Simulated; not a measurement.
## Electronic structure of C₃H₉O₃Si (charge −1) in real space

Input

```
crystal:
  periodic: [false, false, false]
  atoms:
    - {symbol: C, position_ang: [-0.685413, 0.130472, -1.801918]}
    - {symbol: C, position_ang: [0.789003, 0.024010, -1.442287]}
    - {symbol: O, position_ang: [1.081897, -0.538271, -0.320265]}
    - {symbol: O, position_ang: [1.626556, 0.454812, -2.226331]}
    - {symbol: H, position_ang: [-0.809308, 0.821813, -2.634882]}
    - {symbol: H, position_ang: [-1.286287, 0.446001, -0.946069]}
    - {symbol: H, position_ang: [-1.050741, -0.858105, -2.092430]}
    - {symbol: C, position_ang: [0.195406, 1.399247, 1.378206]}
    - {symbol: O, position_ang: [-0.482650, 0.198807, 1.582855]}
    - {symbol: Si, position_ang: [-0.046368, -1.340892, 1.020842]}
    - {symbol: H, position_ang: [-0.150212, 2.119297, 2.131620]}
    - {symbol: H, position_ang: [0.001836, 1.835634, 0.388392]}
    - {symbol: H, position_ang: [1.282311, 1.293393, 1.471563]}
    - {symbol: H, position_ang: [-0.730864, -2.061631, -0.116303]}
    - {symbol: H, position_ang: [-0.965571, -1.961970, 2.098890]}
    - {symbol: H, position_ang: [1.230105, -1.962717, 1.508117]}
basis:
  gaussian: {orbitals: "def2-TZVPPD.json"}
total_charge: -1
hamiltonian: {xc: pbe0, dispersion: d4}
output: {orbitals: {seedname: orbitals}}
```

Command:

```sh
dft run in.yaml --threads 2 --pin off --events-out ev --progress --plain --max-ram 22528MiB --backend cuda --devices 0, --max-vram 18GiB
```

Geometry: PBE0-D4/def2-TZVPD.

The calculation used an electronic-structure code, RKS PBE0-D4/def2-TZVPPD.

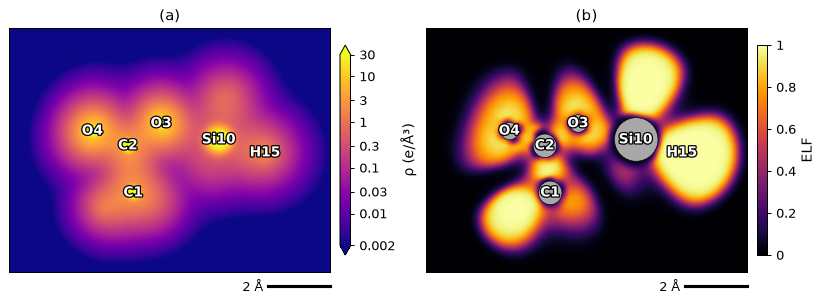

Figure 1. (a) electron density; (b) electron localisation function on the plane of atoms C1, C2 and O3. Grey discs cover the atomic cores in the ELF map.

Describe what can be read from this map.

- The plane passes through C, O, Si and H nuclei.
- C–O (1.23 Å): ρ at the midpoint is about 3.3 e/Å³; the ELF peaks at about 0.85 between the atoms (a short, multiple covalent bond).
- C–C (1.52 Å): the density is about 1.7 e/Å³ at the midpoint; the ELF peaks at about 1 between the atoms (a covalent bond).
- C–O (1.29 Å): the density is about 2.8 e/Å³ at the midpoint; the ELF peaks at about 0.85 between the atoms; a short, strongly polar bond.
- Si–O (1.93 Å): ρ at the midpoint is about 0.62 e/Å³; the ELF peaks at about 0.90 in the valence shell of O, 0.6 Å from its nucleus, and is about 0.65 at the midpoint.
- The ELF also peaks beside O4 and O3, away from the bonds: lone-pair regions.

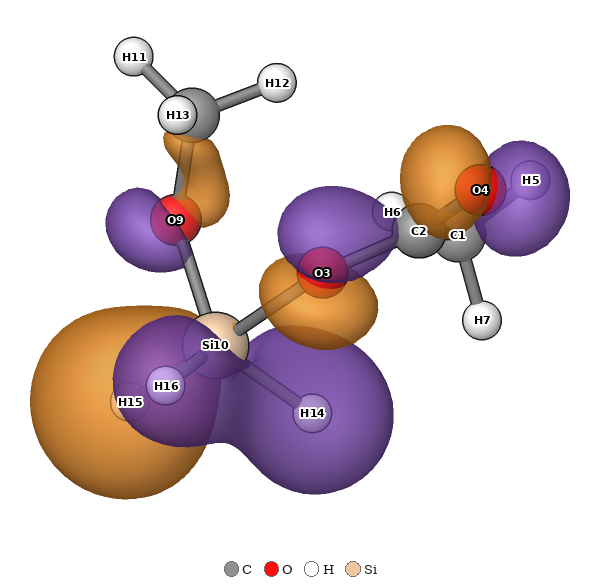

Figure 2. The HOMO at ±0.1 Å⁻³ᐟ² (orange and purple are the two phases), seen at a tilt.

Describe this orbital and give its energy.

It lies mainly on H15 (about 30 %), Si10 (about 25 %), H14 (about 15 %), O4 (about 10 %) and O3 (about 10 %). Its energy is −2.49 eV.

Run time: the PBE0-D4/def2-TZVPPD run behind this (16 atoms in its input) took 4.8 s of wall time on one NVIDIA H100 GPU, with 2 threads of AMD EPYC 7R13. The host and GPU were shared, so the time is rough. The program was a development build.
